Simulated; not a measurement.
## Electronic structure of H₂O₅Ti₂ in real space

Input file:

```
crystal:
  periodic: [false, false, false]
  atoms:
    - {symbol: Ti, position_ang: [-0.439049, 1.020517, 0.469116]}
    - {symbol: Ti, position_ang: [0.445438, -1.022388, -0.462017]}
    - {symbol: O, position_ang: [0.974797, 0.932570, -0.540376]}
    - {symbol: O, position_ang: [-1.059337, 2.523575, 1.268854]}
    - {symbol: O, position_ang: [1.078509, -2.612035, -1.057794]}
    - {symbol: O, position_ang: [0.150999, -0.529613, 1.295044]}
    - {symbol: O, position_ang: [-1.123609, -0.365933, -0.833824]}
    - {symbol: H, position_ang: [0.834323, -3.409452, -1.554840]}
    - {symbol: H, position_ang: [-0.862081, 3.462758, 1.415838]}
basis:
  gaussian: {orbitals: def2-TZVP, initial_orbitals: start.molden}
hamiltonian: {xc: pbe0, dispersion: d4}
scf: {omitted_lower_state_checks: [starts]}
output: {orbitals: {seedname: orbitals}}
```

Run with:

```sh
dft run in.yaml --threads 4 --pin off --events-out ev --progress --plain --max-ram 4787MiB
```

Geometry: PBE-D4/def2-SVP.

Method: RKS PBE0-D4/def2-TZVP.

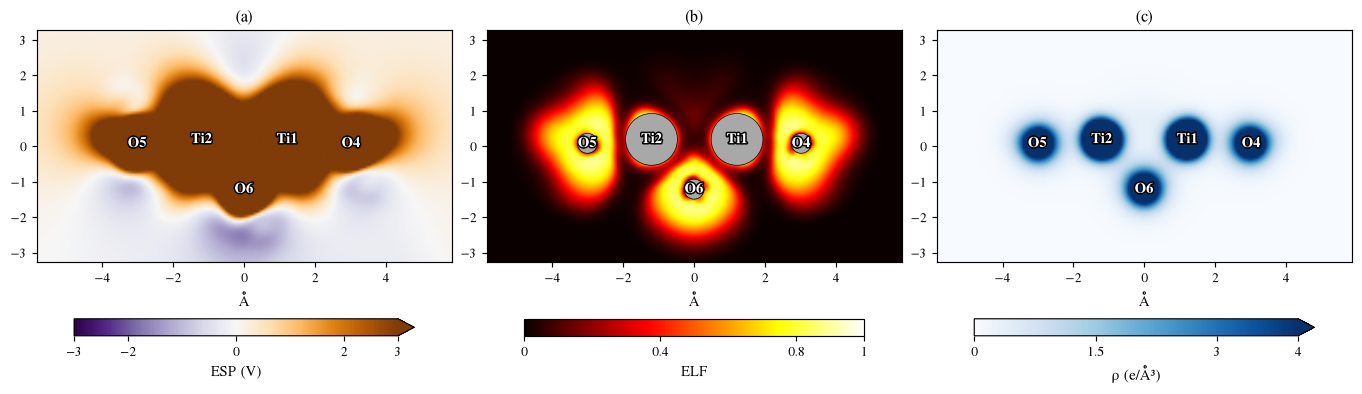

Figure 1. (a) electrostatic potential; (b) ELF; (c) electron density on the plane of atoms Ti2, Ti1 and O6. Grey discs cover the atomic cores in the ELF map.

What does the map show?

The plane passes through Ti and O nuclei.
Ti–Ti (2.41 Å): the density is about 0.32 e/Å³ at the midpoint; the ELF is about 0.05 at the midpoint.
Ti–O (1.81 Å): ρ is about 0.95 e/Å³ halfway; the ELF peaks at about 0.85 in the valence shell of O, 0.5 Å from its nucleus, and is about 0.20 at the midpoint.
Ti–O (1.85 Å): ρ at the midpoint is about 0.98 e/Å³; the ELF peaks at about 0.85 in the valence shell of O, 0.5 Å from its nucleus, and is about 0.25 at the midpoint.
In this plane, outside the dense part of the molecule, the potential is most negative (−1.7 V) near O6.

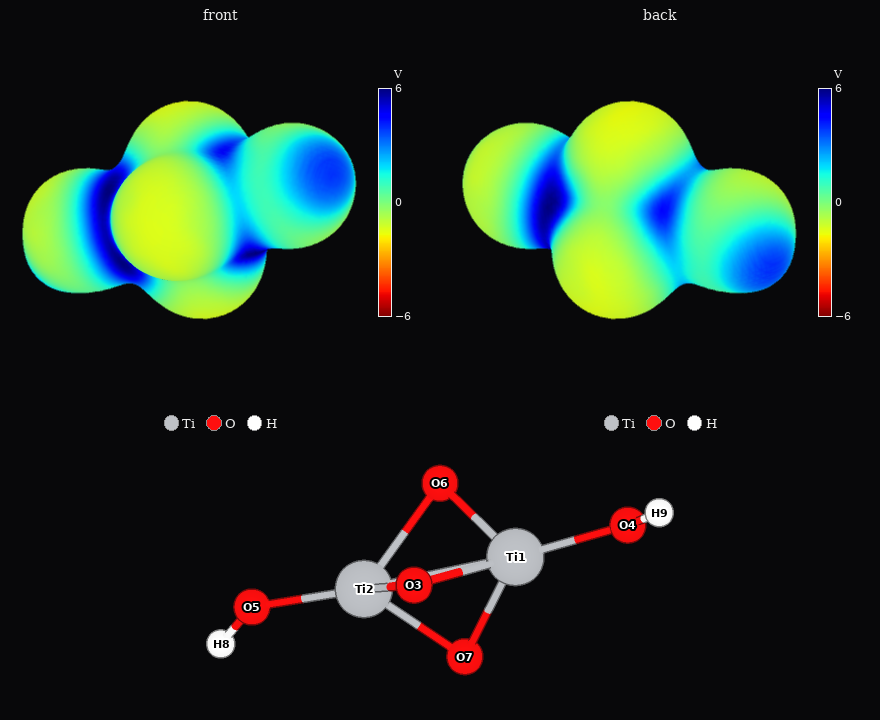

Figure 2. The molecular electrostatic potential painted on the density surface at 0.004 e/bohr³, seen from the front and from behind; red is negative and blue positive. The bare structure is drawn below in the same view.

Describe the electrostatic potential map.

The most negative region (about −1.5 V) lies over O6, the most positive (about +5.8 V) over Ti1 and Ti2. O6 is a likely acceptor of a hydrogen bond.

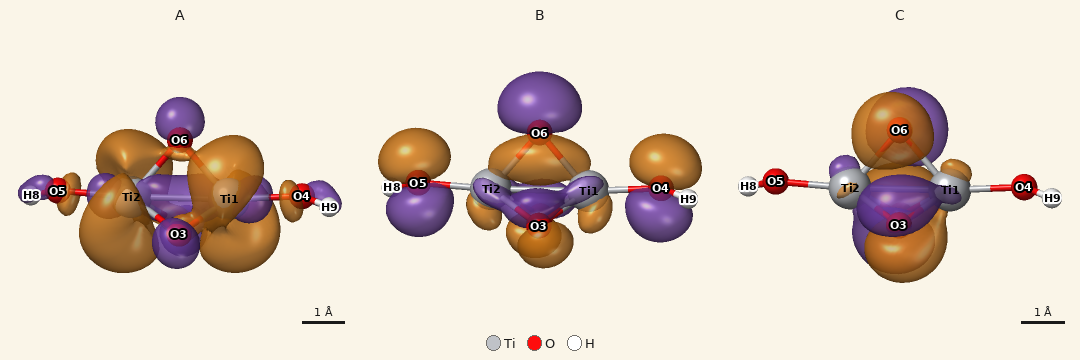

Figure 3. Three frontier orbitals at ±0.08 Å⁻³ᐟ² (orange and purple are the two phases), in no order.

Which picture is the HOMO−1, the HOMO and the LUMO?

B is the HOMO−1 (−9.10 eV). By Hirshfeld shares it lies mainly on O6 (about 35 %), O4 (about 20 %), O5 (about 20 %), Ti1 (about 5 %) and Ti2 (about 5 %); largely a combination of lone pairs on O6, O4 and O5. C is the HOMO (−8.01 eV). Its weight (Hirshfeld) is mainly on O6 (about 30 %), O3 (about 30 %) and O7 (about 30 %); largely a combination of lone pairs on O6, O3 and O7. A is the LUMO (−2.62 eV). It lies mainly on Ti1 (about 40 %) and Ti2 (about 40 %).

What is the HOMO–LUMO gap?

5.39 eV between the orbital energies.

Cost: the PBE0-D4/def2-TZVP single point behind this (9 atoms in its input) took 8 s of wall time on 4 threads of Arm Neoverse V2. The host was shared, and the program was a development build.
